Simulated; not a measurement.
# CdAgSbS2 (element-swapped structure): how the settings move a single-point run, part 2 of 2

How sensitive is a single-point run of CdAgSbS2 (element-swapped structure) to its settings? A reference run comes first, then four runs with altered input.

Reference level DFT r2SCAN, plane waves, PAW, scalar-relativistic, no spin polarisation. Earlier steps stand in the parts before.

## (6) Changing settings: xc pbesol, ecutrho_ratio 6

input.yaml

```yaml
crystal:
  lattice:
    - [0.0, 3.760497, 0.0]
    - [6.188414, -1.880248, 0.0]
    - [0.179033, 0.0, -9.240232]
  atoms:
    - { symbol: Sb, position: [0.28673, 0.57346, 0.31185] }
    - { symbol: Sb, position: [0.71327, 0.42654, 0.68815] }
    - { symbol: Cd, position: [0.0, 0.0, 0.0] }
    - { symbol: Cd, position: [0.0, 0.0, 0.5] }
    - { symbol: Ag, position: [0.36487, 0.72974, 0.92411] }
    - { symbol: Ag, position: [0.63513, 0.27026, 0.07589] }
    - { symbol: S, position: [0.35424, 0.70848, 0.54971] }
    - { symbol: S, position: [0.64576, 0.29152, 0.45029] }
    - { symbol: S, position: [0.91539, 0.83078, 0.25877] }
    - { symbol: S, position: [0.08461, 0.16922, 0.74123] }
  symmetry: { tolerance: 0.0003 }
kpoints:
  mp_grid: { grid: [5, 5, 2], shift: [0, 0, 0] }
magnetization:
  spin_polarized: false
scf:
  occupations: { method: gaussian, width: 0.0192 }
hamiltonian:
  pseudopotentials: { kind: paw }
  xc: pbesol
basis:
  ecutwfc: 500
  ecutrho_ratio: 6
output:
  forces: true
  stress: true
  eigenvalues: true
  write_density: true
  write_potential: true
  elf: true
  volumetric_format: npy
```

On the command line:

```
> dft run input.yaml --threads 1 --pin off --max-ram 2560MiB --backend cpu --events-out ev --progress --plain --runs-dir out
```

Log:

```text
Warning: RAYON_NUM_THREADS=1 ignored (pool sized by the plan → 1); use --threads N
Engine: dft, x86_64-unknown-linux-gnu
Pseudopotentials: kind: paw
Pseudopotential: Sb, paw, valence charge 15, recommended cutoff 420 eV (normal), Sb.paw
Pseudopotential: Cd, paw, valence charge 20, recommended cutoff 420 eV (normal), Cd.paw
Pseudopotential: Ag, paw, valence charge 19, recommended cutoff 420 eV (normal), Ag.paw
Pseudopotential: S, paw, valence charge 6, recommended cutoff 420 eV (normal), S.paw
Functional definition: PBEsol
  exchange = pbesol_x
  correlation = pbesol_c
Crystal: 10 atoms, lattice volume = 215.034 Å³
Basis set: ecut = 500 eV, 5479 PW (Γ), exchange–correlation on 72×120×180 points (8 copies of the dense FFT grid, shifted against one another)
Bands: 80, of which v1, the nominal top of the filled ones, is band 66 counted from 1 (65 counted from 0)
Symmetry: 4 space group operations
Space group: C2/m (ITA 12), of the structure as read, at distance tolerance 1.8e-3 Å
k-points: 18 of 50
Non-local potential: Sb, projectors of the file, l = 0: 2, l = 1: 2, l = 2: 2, l = 3: 2
Non-local potential: Cd, projectors of the file, l = 0: 3, l = 1: 2, l = 2: 2, l = 3: 1
Non-local potential: Ag, projectors of the file, l = 0: 3, l = 1: 2, l = 2: 2, l = 3: 1
Non-local potential: S, projectors of the file, l = 0: 2, l = 1: 2, l = 2: 2
PAW form: soft (Blöchl's): semilocal exchange-correlation on the pseudo side does not see the compensation charge
PAW frozen core: Sb, regenerated for the run's functional, and the local potential with it (the file was generated under x = pbe(κ = 0.804, μ = 0.2195149727645171), c = pbe(β = 0.06672455060314922))
PAW frozen core: Cd, regenerated for the run's functional, and the local potential with it (the file was generated under x = pbe(κ = 0.804, μ = 0.2195149727645171), c = pbe(β = 0.06672455060314922))
PAW frozen core: Ag, regenerated for the run's functional, and the local potential with it (the file was generated under x = pbe(κ = 0.804, μ = 0.2195149727645171), c = pbe(β = 0.06672455060314922))
PAW frozen core: S, regenerated for the run's functional, and the local potential with it (the file was generated under x = pbe(κ = 0.804, μ = 0.2195149727645171), c = pbe(β = 0.06672455060314922))
PAW one-centre angular grid: Sb, 590 points (default); XC on 64 Gauss nodes
PAW one-centre angular grid: Cd, 590 points (default); XC on 64 Gauss nodes
PAW one-centre angular grid: Ag, 590 points (default); XC on 64 Gauss nodes
PAW one-centre angular grid: S, 110 points (default); XC on 64 Gauss nodes
Initial density: superposition of atomic densities (neutral atoms: chi_scale 0, normalization atom), corrected by the library's trained network
Initial wavefunctions: pseudopotential atomic-orbital guess
Functional: x = pbesol(κ = 0.804, μ = 0.12345679012345678), c = pbesol(β = 0.046)
SCF iter   1: F=—  HF=-47767.764162 eV  |F-HF|=—  |Δ(HF+E_count)|=         —  Δρ=6.56e-3  dr2=1.52e-1  ethr=1.77e-3  ⟨swp⟩=6.2  Hψ=5690  notcnv=0  defer=39
preconditioner: auto → LDOS  [insulator: Δε(μ)=0.101 eV  Ē_g=9.774 eV  σ=0.019 eV  W_gap=0.58  n_scr=62 (ndim 8)  ℏωp=22.6 eV  f_vac=0.014  D(μ)=5.66/eV (n_scr^D=34)  ε∞_Penn≈6.4  β→1.0]
SCF iter   2: F=—  HF=-47767.757622 eV  |F-HF|=—  |Δ(HF+E_count)|=   6.54e-3  Δρ=7.44e-3  dr2=1.10e-1  ethr=1.15e-4  ⟨swp⟩=3.0  Hψ=3065  notcnv=0  defer=119
SCF iter   3: F=—  HF=-47767.728985 eV  |F-HF|=—  |Δ(HF+E_count)|=   2.86e-2  Δρ=1.74e-3  dr2=1.32e-2  ethr=8.31e-5  ⟨swp⟩=2.5  Hψ=2562  notcnv=0  defer=119
SCF iter   4: F=—  HF=-47767.726684 eV  |F-HF|=—  |Δ(HF+E_count)|=   2.30e-3  Δρ=8.58e-4  dr2=4.99e-3  ethr=1.00e-5  ⟨swp⟩=2.0  Hψ=1777  notcnv=0  defer=119
SCF iter   5: F=—  HF=-47767.725797 eV  |F-HF|=—  |Δ(HF+E_count)|=   8.87e-4  Δρ=4.30e-4  dr2=9.01e-4  ethr=3.78e-6  ⟨swp⟩=2.0  Hψ=1641  notcnv=0  defer=119
SCF iter   6: F=—  HF=-47767.725571 eV  |F-HF|=—  |Δ(HF+E_count)|=   2.26e-4  Δρ=1.91e-4  dr2=1.47e-4  ethr=6.83e-7  ⟨swp⟩=2.0  Hψ=1938  notcnv=0  defer=119
SCF iter   7: F=—  HF=-47767.725545 eV  |F-HF|=—  |Δ(HF+E_count)|=   2.60e-5  Δρ=7.81e-5  dr2=2.33e-5  ethr=1.12e-7  ⟨swp⟩=2.0  Hψ=2004  notcnv=0  defer=119
SCF iter   8: F=—  HF=-47767.725765 eV  |F-HF|=—  |Δ(HF+E_count)|=   2.19e-4  Δρ=3.14e-5  dr2=4.58e-6  ethr=1.76e-8  ⟨swp⟩=2.0  Hψ=2274  notcnv=0  defer=119
SCF iter   9: F=—  HF=-47767.725764 eV  |F-HF|=—  |Δ(HF+E_count)|=   5.46e-7  Δρ=1.52e-5  dr2=8.33e-7  ethr=3.47e-9  ⟨swp⟩=2.0  Hψ=1948  notcnv=0  defer=119
SCF iter  10: F=—  HF=-47767.725764 eV  |F-HF|=—  |Δ(HF+E_count)|=   1.51e-7  Δρ=6.73e-6  dr2=1.49e-7  ethr=6.31e-10  ⟨swp⟩=2.0  Hψ=2222  notcnv=0  defer=119
SCF iter  11: F=-47767.725764 eV  HF=-47767.725764 eV  |F-HF|=2.68e-9  |Δ(HF+E_count)|=   3.07e-8  Δρ=2.42e-6  dr2=1.43e-8  ethr=7.58e-11  ⟨swp⟩=14.8  Hψ=10353  notcnv=0
SCF 1 converged in 11 iterations: F = -47767.725764 eV  dr2 = 1.43e-8
SCF converged after 11 iterations
Free energy (F): -47767.725764 eV
Harris-Foulkes:  -47767.725764 eV  (|F-HF|=2.68e-9)
Internal energy: -47767.724935 eV  (E = F + TS)
E sigma→0 (E₀):  -47767.725349 eV
Entropy (-TS):   -0.000829 eV (-0.083 meV/atom)
Fermi energy:    11.100303 eV
--- Per-component energies (eV) ---
  E_band       = -1865.637519
  E_kinetic    = 2921.722201
  E_local      = -17465.460020  (includes V_loc(G=0)·N_el)
  E_nonlocal   = 1084.503426
  E_hartree    = 7982.371111
  E_xc         = -1382.289204
  E_vxc        = -1459.270259  (∫ρ·V_xc dr)
  E_paw        = -27034.260005  (= ΣΔE_a)
  E_vpaw       = -2911.873692  (= ΣTr[D̂ρ^β])
  E_aug_tail   = -0.000013  (compensation charges beyond the density's cutoff)
  E_ewald      = -13876.553338
  E_core_change = 2.240909  (= ΣΔE_core)
  E_smearing   = -0.000829  (= −TS)
  E_closure    = 0.000000  (closes the sum)
  Σ components = -47767.725764   (vs F -47767.725764, Δ=0.00e0)
--- Forces (eV/Å), atoms counted from 1 ---
  atom   1  Sb    -1.73417420    -0.00000007     1.57742734
  atom   2  Sb     1.73417420     0.00000007    -1.57742734
  atom   3  Cd     0.00000000     0.00000000     0.00000000
  atom   4  Cd     0.00000000     0.00000000     0.00000000
  atom   5  Ag    -1.11558872    -0.00000004     0.27295679
  atom   6  Ag     1.11558872     0.00000004    -0.27295679
  atom   7  S      0.48743348     0.00000002    -1.86152750
  atom   8  S     -0.48743348    -0.00000002     1.86152750
  atom   9  S      0.74411157     0.00000003     0.46110713
  atom  10  S     -0.74411157    -0.00000003    -0.46110713
  max |Σ_I F_I| component: 2.22e-16 eV/Å
--- Stress (GPa, compression-positive) ---
        8.024260       0.000000      -1.131623
        0.000000       7.032779      -0.000000
       -1.131622      -0.000000      10.650907
  P = ⅓ Tr σ = 8.5693 GPa (85.693 kbar)
--- Band table (eV; the first three rows and the last of 18) ---
  k-point 0: bands = ["-91.8114", "-91.5457", "-80.5245", "-80.5244", "-52.9230", "-52.9223", "-52.9130", "-52.6503", "-52.6468", "-52.6148", "-44.0836", "-44.0799", "-44.0713", "-44.0697", "-43.9649", "-43.9633", "-18.9820", "-18.9820", "-18.9817", "-18.9788", "-18.9305", "-18.9285", "-18.8917", "-18.8899", "-18.8886", "-18.8869", "-5.0450", "-3.9420", "-2.9447", "-2.3047", "1.2369", "1.3865", "1.6903", "1.7498", "1.8714", "2.0038", "2.0273", "2.0851", "2.1334", "2.3883", "2.4286", "2.5226", "4.3329", "5.2811", "5.5806", "6.3855", "6.4838", "6.4869", "6.4921", "6.5451", "7.0006", "7.0138", "7.1026", "7.1639", "7.1824", "7.2354", "7.2499", "7.4438", "7.5182", "7.9438", "8.2872", "8.3544", "8.5383", "9.1106", "10.2912", "10.6661", "11.3432", "11.3455", "12.0588", "12.1619", "12.8301", "13.9029", "14.1496", "14.5459", "15.9282", "16.1692", "16.2942", "17.0829", "17.1145", "17.6507"]
  k-point 1: bands = ["-91.8114", "-91.5457", "-80.5245", "-80.5244", "-52.9230", "-52.9223", "-52.9130", "-52.6503", "-52.6468", "-52.6148", "-44.0836", "-44.0799", "-44.0713", "-44.0697", "-43.9649", "-43.9633", "-18.9820", "-18.9820", "-18.9817", "-18.9788", "-18.9305", "-18.9285", "-18.8917", "-18.8899", "-18.8886", "-18.8869", "-5.0300", "-3.9963", "-2.8789", "-2.3208", "0.9500", "1.5229", "1.7500", "1.7720", "1.9439", "2.0039", "2.0875", "2.0969", "2.2891", "2.3338", "2.4021", "2.4248", "4.4924", "5.1877", "5.5311", "5.7723", "6.3275", "6.4452", "6.7628", "6.7863", "6.8869", "7.0004", "7.1048", "7.1675", "7.2061", "7.2070", "7.2627", "7.4280", "7.8423", "8.2261", "8.3435", "8.4803", "8.5067", "9.0112", "9.5251", "10.6290", "11.0836", "11.7054", "11.9776", "13.0120", "13.6067", "13.9365", "14.0043", "14.6969", "14.9054", "15.6451", "16.0761", "17.0508", "17.2241", "17.2526"]
  k-point 2: bands = ["-91.8114", "-91.5457", "-80.5245", "-80.5244", "-52.9230", "-52.9223", "-52.9130", "-52.6503", "-52.6468", "-52.6148", "-44.0834", "-44.0801", "-44.0711", "-44.0698", "-43.9649", "-43.9632", "-18.9820", "-18.9820", "-18.9817", "-18.9788", "-18.9305", "-18.9285", "-18.8917", "-18.8899", "-18.8886", "-18.8869", "-4.9761", "-4.0162", "-2.9073", "-2.4080", "0.9488", "1.5196", "1.7587", "1.7743", "2.0036", "2.0389", "2.0841", "2.0870", "2.1557", "2.4003", "2.4288", "2.5674", "4.4426", "4.9133", "5.9617", "6.1259", "6.2342", "6.5068", "6.5741", "6.7598", "6.9937", "7.0219", "7.1159", "7.1385", "7.1861", "7.2586", "7.2954", "7.3739", "7.4850", "7.4863", "8.3323", "8.5879", "8.7731", "9.3506", "9.9013", "10.2458", "11.2270", "11.7393", "12.1365", "12.7860", "12.9210", "13.8298", "13.9710", "14.5444", "15.6800", "15.8902", "16.2349", "16.6188", "16.6628", "17.3467"]
  k-point 17: bands = ["-91.8114", "-91.5457", "-80.5245", "-80.5244", "-52.9235", "-52.9229", "-52.9129", "-52.6505", "-52.6481", "-52.6147", "-44.0822", "-44.0808", "-44.0732", "-44.0723", "-43.9641", "-43.9637", "-18.9929", "-18.9924", "-18.9640", "-18.9636", "-18.9267", "-18.9262", "-18.8976", "-18.8973", "-18.8825", "-18.8823", "-3.8354", "-3.0776", "-2.8532", "-2.6869", "0.5719", "1.2645", "1.8394", "1.9690", "2.0162", "2.0345", "2.0677", "2.1402", "2.2488", "2.3184", "2.3477", "2.4762", "4.1406", "4.3442", "4.7826", "5.2300", "5.8691", "5.9367", "6.2113", "6.3578", "6.7418", "6.8342", "6.9728", "7.0454", "7.1430", "7.1683", "7.2000", "7.3056", "7.3363", "7.8389", "8.0693", "8.2227", "8.9597", "9.1889", "9.3284", "11.3717", "11.9971", "12.2504", "12.3427", "12.4636", "13.2209", "13.7497", "14.2224", "14.5002", "14.6329", "15.2696", "16.0235", "16.1353", "16.2341", "16.4465"]
```

Run time: 13 s. Hardware: 1 thread of an x86-64 CPU, shared host; peak memory 0.84 GiB.

A change of functional puts the total energy on another scale; the pressure goes from 11.2 to 8.6 GPa and the largest force goes from 2.28 to 2.34 eV/Å. The numerical grids changed too.

## (7) All runs together

The summary covers parts 1 to 2.

```csv
run,ending,energy change,pressure (GPa),gap (eV),force (eV/Å),cycles,time
reference,converged,0,11.2,0.00,2.28,11,18 s
"1: hubbard.sites [{species: Ag, l: d, u_eff: 1.0}], hubbard.double_counting fll",converged,+7.8 meV/atom (U changed: no physical gain or loss),11.2,0.00,2.27,9,21 s
"2: mp_grid.grid [4, 4, 2], dr2_threshold 1.0e-06, ecutwfc 400 eV",converged,-7.3 meV/atom,11.3,0.00,2.15,8,12 s
3: xc revpbe,converged,not comparable,14.4,0.00,2.52,9,8.5 s
"4: xc pbesol, ecutrho_ratio 6",converged,not comparable,8.6,0.00,2.34,11,13 s
```

Times don't compare one to one where runs were asked for different outputs or read a saved state (see the inputs); cycles may leave out searches for a lower state.

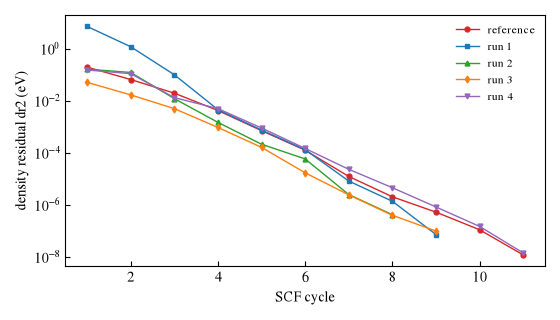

Residual by cycle in the longest SCF loop of each run; runs are numbered as in the table.

«mp_grid.grid [4, 4, 2], dr2_threshold 1.0e-06, ecutwfc 400 eV» moves the energy by -7.3 meV/atom. Run 2 ran under the cutoff that the potentials recommend, as the log warns, so basis error is mixed into its values. A changed U is a change of model: its shifts are not errors of convergence.

Caveats on the reference run: its mesh is coarse for a cell with so small a gap or none; the cell is far from equilibrium (11 GPa, forces up to 2.3 eV/Å), so its values aren't those of the relaxed material; the structure is made up and not relaxed.
